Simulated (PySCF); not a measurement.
# One shape, several levels: triplet GeH4

We compute a comparison of 6 runs (UHF/STO-3G, UB3LYP/6-31G*, U-r2SCAN/def2-TZVP, UM06-L/def2-TZVP, USVWN5/def2-TZVP, UTPSS/def2-TZVP) of triplet GeH4. 

Program for the calculation: PySCF 2.14.0.

3 further runs of the same task are left out: 3 set aside as unsound or not needed. Runs told in other sessions of the task aren't counted.

## Step 1: The structure to begin with

The species is GeH4 (5 atoms), meant as a triplet with charge 0. As SMILES of the parent species, `[GeH4]`. Geometry: relaxed at PBE0-D4/def2-TZVP. That shape belongs to the parent species and isn't relaxed for this state.

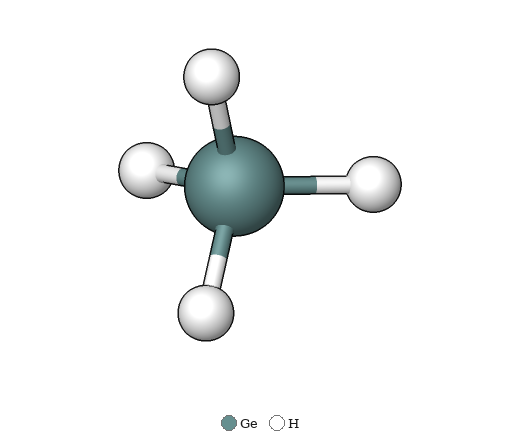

The structure, seen from a chosen angle (germanium teal, hydrogen white).

## Step 2: A single-point energy at UHF/STO-3G (run 1)

start.xyz reads:

```xyz
5

Ge     0.000100     0.000100     0.000000
H      1.148100    -0.756300     0.680600
H     -1.238800    -0.030000     0.904200
H     -0.329200    -0.669100    -1.340600
H      0.419800     1.455400    -0.244100
```

calc.py reads:

```python
from pyscf import gto, scf

mol = gto.M(
    atom='start.xyz',
    spin=2,
    verbose=3,
    max_memory=1860,
    basis='sto-3g',
)

calc0 = scf.UHF(mol)
calc0.conv_tol = 1e-10
calc0.kernel()
if not calc0.converged:
    calc0 = calc0.newton().run(calc0.mo_coeff, calc0.mo_occ)

energy = calc0.e_tot
print('E = %.10f Eh' % energy)
```

The run is started by

```console
$ OMP_NUM_THREADS=1 python calc.py
```

Standard output:

```text
WARN: HOMO 0.165494553967262 >= LUMO -0.586248785376225

WARN: HOMO 0.17397232533305 >= LUMO -0.0449296348513843

WARN: HOMO 0.122340118133135 >= LUMO -0.00775859213976426

WARN: HOMO 0.0843508118472927 >= LUMO 0.0261636790079748

WARN: HOMO 0.0575135389432494 >= LUMO 0.0477515753199514

converged SCF energy = -2053.63079958421  <S^2> = 2.0049384  2S+1 = 3.0032904
E = -2053.6307995842 Eh
```

It took 0.56 s on 1 thread of Intel Xeon Platinum 8488C (Sapphire Rapids), shared host; peak memory 0.1 GiB.

## Step 3: A single-point energy at UB3LYP/6-31G(d) (spherical functions) (run 2)

calc.py reads:

```python
from pyscf import gto, dft

system = gto.M(
    atom='''
Ge     0.000189     0.000189     0.000000
H      2.169595    -1.429200     1.286148
H     -2.340993    -0.056692     1.708690
H     -0.622098    -1.264416    -2.533367
H      0.793307     2.750307    -0.461282
''',
    basis='6-31g*',
    verbose=3,
    max_memory=1860,
    spin=2,
    unit='bohr',
)

mf = dft.UKS(system, xc='b3lyp')
mf.grids.level = 5
mf.conv_tol = 1e-10
mf.kernel()
if not mf.converged:
    mf = mf.newton().run(mf.mo_coeff, mf.mo_occ)

e_final = mf.e_tot
print('Final energy', e_final)
```

The run is started by

```console
$ OMP_NUM_THREADS=1 python calc.py
```

Standard output:

```text
WARN: HOMO 0.0313011769839161 >= LUMO -0.357081349337985

WARN: HOMO -0.0604495142776051 >= LUMO -0.3502017255913

WARN: HOMO -0.0350831954761053 >= LUMO -0.296338462536608

WARN: HOMO -0.0389855805794102 >= LUMO -0.28666074725179

WARN: HOMO -0.0396190889587227 >= LUMO -0.279154863784065

WARN: HOMO -0.0405980212579671 >= LUMO -0.275614185750634

WARN: HOMO -0.0403128201227023 >= LUMO -0.273037257163923

WARN: HOMO -0.0399118917168981 >= LUMO -0.272500216141654

WARN: HOMO -0.0400403629668307 >= LUMO -0.272509944085117

WARN: HOMO -0.0400116467314526 >= LUMO -0.272425883804542

WARN: HOMO -0.0400068411304182 >= LUMO -0.272485175660911

WARN: HOMO -0.0400205143812542 >= LUMO -0.272481597217681

WARN: HOMO -0.0400165265259291 >= LUMO -0.27248502011408

WARN: HOMO -0.040017683288772 >= LUMO -0.272493419681588

WARN: HOMO -0.0400174191251388 >= LUMO -0.272493967514842

WARN: HOMO -0.0400175273793515 >= LUMO -0.272495039221187

WARN: HOMO -0.0400172351901644 >= LUMO -0.272494397344411

converged SCF energy = -2078.82564912766  <S^2> = 2.000949  2S+1 = 3.0006326
Final energy -2078.825649127658
```

Wall time 8.7 s (1 thread of Intel Xeon Platinum 8488C (Sapphire Rapids), shared host); peak memory 0.26 GiB.

Runs 3 to 4 aren't shown in full; the table further down has their settings and results.

## Step 4: A single-point energy at USVWN5/def2-TZVP (run 5)

input.py reads:

```python
from pyscf import gto, dft

mol = gto.M(
    atom='''
Ge     0.000189     0.000189     0.000000
H      2.169595    -1.429200     1.286148
H     -2.340993    -0.056692     1.708690
H     -0.622098    -1.264416    -2.533367
H      0.793307     2.750307    -0.461282
''',
    max_memory=1860,
    basis='def2-tzvp',
    unit='bohr',
    verbose=3,
    spin=2,
    charge=0,
)

mf = dft.UKS(mol)
mf.xc = 'svwn'
mf.conv_tol = 1e-10
mf.grids.level = 5
mf.kernel()
if not mf.converged:
    mf = mf.newton().run(mf.mo_coeff, mf.mo_occ)

energy = mf.e_tot
print('Final energy', energy)
```

The run is started by

```console
$ OMP_NUM_THREADS=1 python input.py
```

Standard output:

```text
WARN: HOMO -0.0113405449352459 >= LUMO -0.334705928101534

WARN: HOMO -0.0915192596390009 >= LUMO -0.322802182902749

WARN: HOMO -0.0393027799383283 >= LUMO -0.300558329176375

WARN: HOMO -0.0442852433261729 >= LUMO -0.318700799442988

WARN: HOMO -0.0435840526970974 >= LUMO -0.32292532794887

WARN: HOMO -0.0438050513796684 >= LUMO -0.321244376965194

WARN: HOMO -0.0443296178032577 >= LUMO -0.325452381705644

WARN: HOMO -0.0423506057947423 >= LUMO -0.32327260926886

WARN: HOMO -0.0452001940449591 >= LUMO -0.325516309782207

WARN: HOMO -0.0458270137499737 >= LUMO -0.322377426785461

WARN: HOMO -0.0457240499505511 >= LUMO -0.320051354200166

WARN: HOMO -0.0454904491744932 >= LUMO -0.318130794549205

WARN: HOMO -0.0466949749498964 >= LUMO -0.317282713445675

WARN: HOMO -0.0476838255181358 >= LUMO -0.316939402238292

WARN: HOMO -0.0480433363322357 >= LUMO -0.316781158722595

WARN: HOMO -0.04817307940902 >= LUMO -0.316732190420373

WARN: HOMO -0.0481868148686315 >= LUMO -0.317003865971543

WARN: HOMO -0.048172589188308 >= LUMO -0.316978851490981

WARN: HOMO -0.0481740860092659 >= LUMO -0.316996768497676

WARN: HOMO -0.0481733890004818 >= LUMO -0.31699892376703

WARN: HOMO -0.0481704226867752 >= LUMO -0.316995160040269

WARN: HOMO -0.0481701378057462 >= LUMO -0.316994653732271

WARN: HOMO -0.0481701443923903 >= LUMO -0.316994500351876

WARN: HOMO -0.0481701761720341 >= LUMO -0.316994577951532

converged SCF energy = -2075.8952276284  <S^2> = 2.0011943  2S+1 = 3.0007961
Final energy -2075.8952276284
```

Wall time 9.3 s (1 thread of Intel Xeon Platinum 8488C (Sapphire Rapids), shared host); peak memory 0.23 GiB.

## Step 5: A single-point energy at UTPSS/def2-TZVP (run 6)

calc.py reads:

```python
from pyscf import gto, dft

molecule = gto.M(
    atom=[
    ('Ge', (0.000100, 0.000100, -0.000000)),
    ('H', (1.148100, -0.756300, 0.680600)),
    ('H', (-1.238800, -0.030000, 0.904200)),
    ('H', (-0.329200, -0.669100, -1.340600)),
    ('H', (0.419800, 1.455400, -0.244100)),
],
    max_memory=1860,
    basis='def2-tzvp',
    verbose=4,
    spin=2,
    charge=0,
)

ks = dft.UKS(molecule, xc='tpss')
ks.conv_tol = 1e-10
ks.grids.level = 5
ks.kernel()
if not ks.converged:
    ks = ks.newton().run(ks.mo_coeff, ks.mo_occ)

energy = ks.e_tot
print(f'total energy: {energy:.8f} hartree')
```

The run is started by

```console
$ OMP_NUM_THREADS=1 python calc.py
```

Standard output:

```text
PySCF version 2.14.0

[... 74 lines left out ...]
[... the frontier-level lines of each cycle are left out ...]
[... 29 lines left out ...]
[... 29 lines left out ...]
[... 29 lines left out ...]
[... 1 line left out ...]
cycle= 19 E= -2079.06870382929  delta_E= -1.72e-10  |g|= 5.02e-06  |ddm|= 0.000178


cycle= 20 E= -2079.06870382931  delta_E= -1.96e-11  |g|= 3.19e-06  |ddm|= 0.000131


Extra cycle  E= -2079.06870382927  delta_E= 3.46e-11  |g|= 6.73e-06  |ddm|= 5.99e-05
converged SCF energy = -2079.06870382927  <S^2> = 2.0020124  2S+1 = 3.0013413
total energy: -2079.06870383 hartree
```

Wall time 30 s (1 thread of Intel Xeon Platinum 8488C (Sapphire Rapids), shared host); peak memory 0.42 GiB.

## Step 6: Overview of the runs

```csv
run,level,integration grid,energy (Eh),dipole moment (D),HOMO energy (eV),⟨S²⟩,wall time
1,UHF/STO-3G,–,-2053.630800,0.41,0.95,2.005,0.56 s
2,UB3LYP/6-31G* (spherical functions),5,-2078.825649,2.34,-1.09,2.001,8.7 s
3,U-r2SCAN/def2-TZVP,5,-2079.075155,0.69,-1.39,2.003,25 s
4,UM06-L/def2-TZVP,5,-2079.025751,0.55,-1.11,2.003,26 s
5,USVWN5/def2-TZVP,5,-2075.895228,0.45,-1.31,2.001,9.3 s
6,UTPSS/def2-TZVP,5,-2079.068704,0.68,-1.24,2.002,30 s
```

## Step 7: What came out

| quantity | value |
| --- | --- |
| run 6: total energy | -2079.06870 Eh |
| run 6: dipole moment | 0.68 D |
| run 6: HOMO energy (highest over α and β) | -1.24 eV |
| run 6: ⟨S²⟩ | 2.002 |

**Reading.** The dipole moment (its size) runs from 0.41 D (UHF/STO-3G) to 2.34 D (UB3LYP/6-31G*). The two ends differ in method and basis. Totals of different functionals can't be ranked against each other. In run 1 the basis is minimal, so the values are rough. All runs together took 100 s, the longest 30 s.
